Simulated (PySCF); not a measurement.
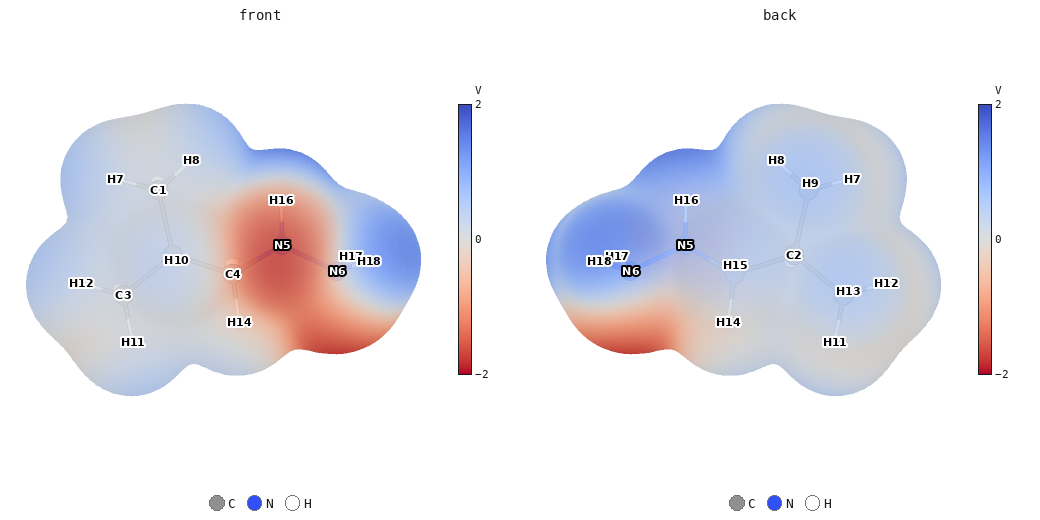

*C$_{4}$H$_{12}$N$_{2}$. The molecular electrostatic potential painted on the density surface at 0.002 e/bohr³, seen from the front and from behind; the colour scale runs from red (negative) to blue (positive).*

Geometry: GFN2-xTB.

These are results of CAM-B3LYP/def2-SVPD, SCF density, gas phase (PySCF), not measurements.

Input

```
{"job": {"kind": "uv", "xc": "CAM-B3LYP", "basis": "def2-SVPD", "nstates": 8, "ntriplets": 3}, "charge": 0, "multiplicity": 1}
C     -0.953309     1.504479    -0.217602
C     -0.817006    -0.003057    -0.011394
C     -2.003591    -0.722575    -0.648503
C      0.489577    -0.539805    -0.602445
N      1.641576    -0.090090     0.159146
N      2.809966    -0.785594    -0.253181
H     -1.909714     1.851073     0.167479
H     -0.167069     2.044333     0.304019
H     -0.903595     1.749432    -1.277450
H     -0.804991    -0.211449     1.062742
H     -1.934203    -1.796100    -0.492241
H     -2.937251    -0.371736    -0.215132
H     -2.028778    -0.531926    -1.719747
H      0.500250    -1.630570    -0.540140
H      0.555257    -0.262022    -1.669787
H      1.745131     0.923971     0.067168
H      3.198535    -0.427319    -1.129343
H      3.510458    -0.694728     0.475236
```

Run with:

```sh
OMP_NUM_THREADS=1 python probes_run.py task.json out
```

Question: Where is the surface potential most negative and most positive?

Answer: The most negative region (about −1.7 V) lies over N6, the most positive (about +1.4 V) over H16, H17 and H18. N6 is a likely acceptor of a hydrogen bond.

Question: How polar is the molecule by this calculation?

Answer: Its dipole moment is 1.73 D.

Cost: the TDDFT CAM-B3LYP/def2-SVPD run behind this (18 atoms in its input) took 80 s (wall time) on one thread of Arm Neoverse N1, with a peak memory of 0.98 GiB. The host was shared, so the time is rough.
